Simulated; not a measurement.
# Electron bands of RhI₃ bilayer

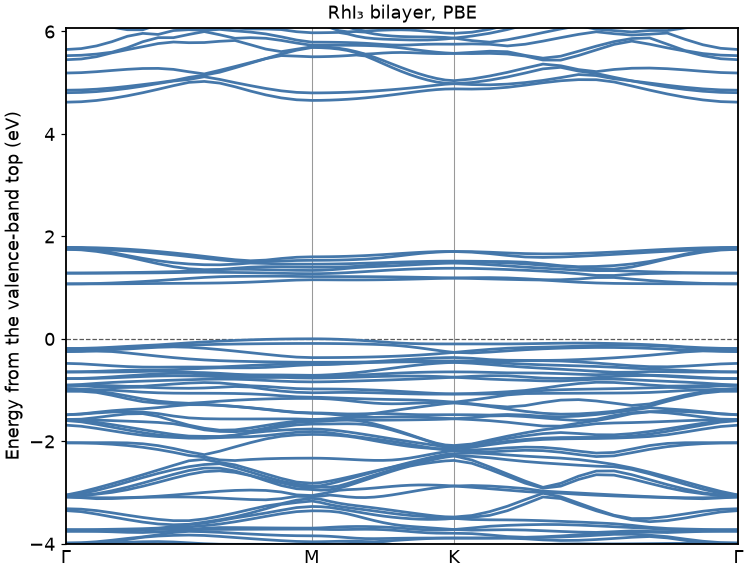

RhI₃ bilayer; a = 6.784 Å in the plane. The plot shows bands taken from a PBE calculation by the program (a plane-wave cutoff of 420 eV and 6 × 6 × 1 k-points). Zero is the top of the valence band.

Along this path the valence-band top lies at M and the conduction-band bottom at Γ. The gap between them is 1.07 eV and indirect; the smallest vertical gap is 1.13 eV, between M and Γ (about 25 % of the way from M). Gaps from PBE tend to fall short of measured ones, often by a third or more. Spin–orbit coupling is left out.

```
point  highest filled (eV)  lowest empty (eV)  difference (eV)
    Γ                −0.19               1.07             1.26
    M                 0.00               1.15             1.15
    K                −0.10               1.19             1.29
```

Run time: 1.8 min on 8 threads of AMD EPYC 7B13 (Zen 3), shared host (SCF, bands and DOS, PBE-D3(BJ), RhI3, 16 atoms, k-mesh 6×6×1, cutoff 420 eV).
